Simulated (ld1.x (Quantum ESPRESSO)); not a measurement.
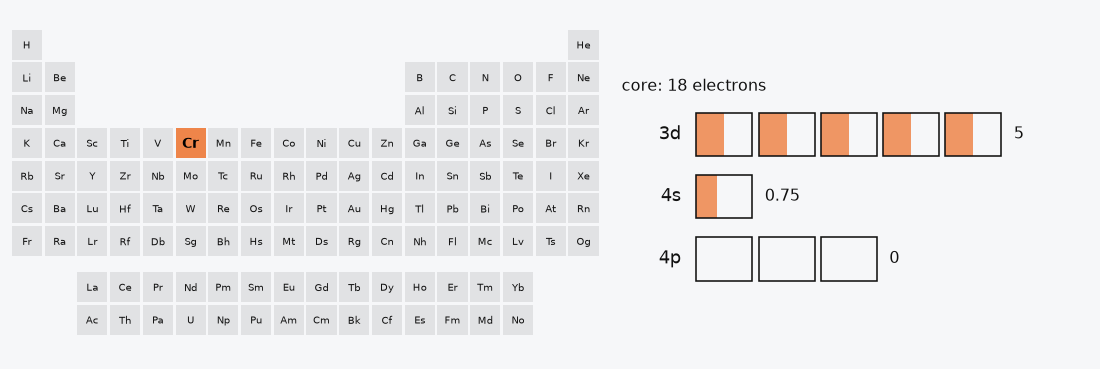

Left, the place of chromium in the periodic table; right, the valence shells of the reference configuration: a box for each of the 2l + 1 orbitals, shaded by the share of the shell that is filled, with the electron count at the right.

Pseudopotential generation, with input and output: Cr

System: chromium (Cr, Z = 24), core [Ar], reference valence 3d5 4s0.75 4p0 (an ion of charge +0.25), valence charge 6.
Method: RRKJ potential, LDA (PZ), scalar-relativistic, made with ld1.x (Quantum ESPRESSO) 7.5.

Input file:
```
 &input
   title='Cr', zed=24., rel=1, dft='PZ', iswitch=3,
   config='[Ar] 3d5 4s0.75 4p0',
   nld=3, rlderiv=4.45, eminld=-2.0, emaxld=5.0, deld=0.02
 /
 &inputp
   pseudotype=2, tm=.false., lloc=2,
   nlcc=.false.,
   file_pseudopw='Cr.UPF', file_wfcaegen='ae.wfc', file_wfcncgen='nc.wfc', file_beta='beta', file_chi='chi'
 /
3
4S  1  0   0.75   0.00  2.50  2.50  0.0
4P  2  1   0.00   0.00  4.10  4.10  0.0
3D  3  2   5.00   0.00  1.95  1.95  0.0
 &test
   configts(1)='3d5 4s0.75 4p0'
 /
```

Hardware: 1 CPU thread, shared host.

Run as:
```bash
ld1.x < Cr.in > Cr.out
```

Log:
```
     Program LD1 v.7.5
     --------------------------- All-electron run ----------------------------

     Cr
     scalar relativistic calculation

     atomic number is 24.00
     dft =PZ   lsd =0 sic =0 latt =0  beta=0.20 tr2=1.0E-14
     Exchange-correlation= PZ
                           (   1   1   0   0   0   0   0)
     mesh =1183 r(mesh) =  99.18097 a.u. xmin = -7.00 dx = 0.01250
     1 Ry =  13.60569312 eV, c = 137.03599908

     n l     nl                  e(Ry)          e(Ha)          e(eV)
     1 0     1S 1( 2.00)      -431.3166      -215.6583     -5868.3613
     2 0     2S 1( 2.00)       -49.0274       -24.5137      -667.0522
     2 1     2P 1( 6.00)       -41.2981       -20.6490      -561.8891
     3 0     3S 1( 2.00)        -5.5258        -2.7629       -75.1821
     3 1     3P 1( 6.00)        -3.4529        -1.7265       -46.9796
     3 2     3D 1( 5.00)        -0.3495        -0.1748        -4.7552
     4 0     4S 1( 0.75)        -0.4136        -0.2068        -5.6277
     4 1     4P 1( 0.00)        -0.1657        -0.0828        -2.2538

     final scf error:  4.3E-15 reached in  25 iterations

     Etot =   -2096.864853 Ry,   -1048.432426 Ha,  -28529.299706 eV

     Ekin =    2117.020736 Ry,    1058.510368 Ha,   28803.534465 eV
     Encl =   -5005.551995 Ry,   -2502.775997 Ha,  -68104.004352 eV
     Eh   =     884.636268 Ry,     442.318134 Ha,   12036.089593 eV
     Exc  =     -92.969862 Ry,     -46.484931 Ha,   -1264.919412 eV

     normalization and overlap integrals

     s(1S/1S) =  1.000000  <r> =   0.0637  <r2> =    0.0055  r(max) =   0.0417
     s(2S/2S) =  1.000000  <r> =   0.2939  <r2> =    0.1021  r(max) =   0.2428
     s(2P/2P) =  1.000000  <r> =   0.2602  <r2> =    0.0834  r(max) =   0.1988
     s(3S/3S) =  1.000000  <r> =   0.9039  <r2> =    0.9453  r(max) =   0.7764
     s(3P/3P) =  1.000000  <r> =   0.9677  <r2> =    1.1089  r(max) =   0.7961
     s(3D/3D) =  1.000000  <r> =   1.4852  <r2> =    3.1205  r(max) =   0.8369
     s(4S/4S) =  1.000000  <r> =   3.2877  <r2> =   12.5169  r(max) =   2.6763
     s(4P/4P) =  1.000000  <r> =   4.5729  <r2> =   24.6130  r(max) =   3.6581

     ------------------------ End of All-electron run ------------------------

     --------------------- Generating NC pseudopotential ---------------------

      Generating local pot.: lloc=2, matching radius rcloc =   1.9500

      Wfc   4S  rcut= 2.514  Estimated cut-off energy=       19.37 Ry
     l=   0 Node at 0.65177633
      This function has    1 nodes for 0 < r <    2.514

 %%%%%%%%%%%%%%%%%%%%%%%%%%%%%%%%%%%%%%%%%%%%%%%%%%%%%%%%%%%%%%%%%%%%%%%%%%%%%%
     Error in routine compute_phi (1):
     phi has nodes before r_c
 %%%%%%%%%%%%%%%%%%%%%%%%%%%%%%%%%%%%%%%%%%%%%%%%%%%%%%%%%%%%%%%%%%%%%%%%%%%%%%

     stopping ...
```

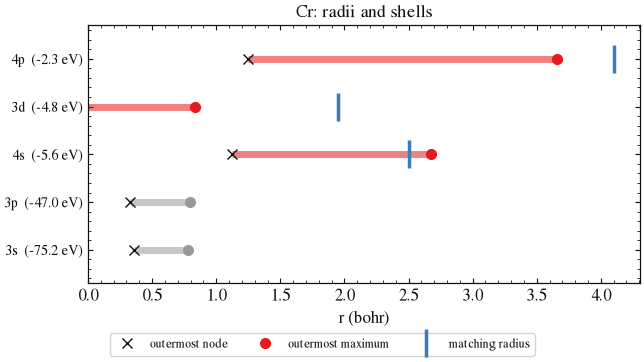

Outer shells of the all-electron reference atom: each bar runs from the outermost node (or the nucleus) to the outermost maximum of u(r); the tick is the radius chosen for the pseudo-wave. Shells without a tick have no pseudo-wave of their own. Levels, nodes and maxima are from ld1.x, scalar-relativistic.

- Radii against the shells: 4s: 2.50 bohr, between node and maximum; 3d: 1.95 bohr, outside the maximum; 4p: 4.10 bohr, outside the maximum.

What the run reported:

| quantity | value |
| --- | --- |
| outcome | ended with an error |

Diagnosis:

The generator stopped with the message “compute_phi: phi has nodes before r_c”. In words: the RRKJ expansion in Bessel functions gave a pseudo-wave with a node inside its radius.

Run time: the calculation behind this lasted 0.11 s of wall time on one thread (processor not recorded).
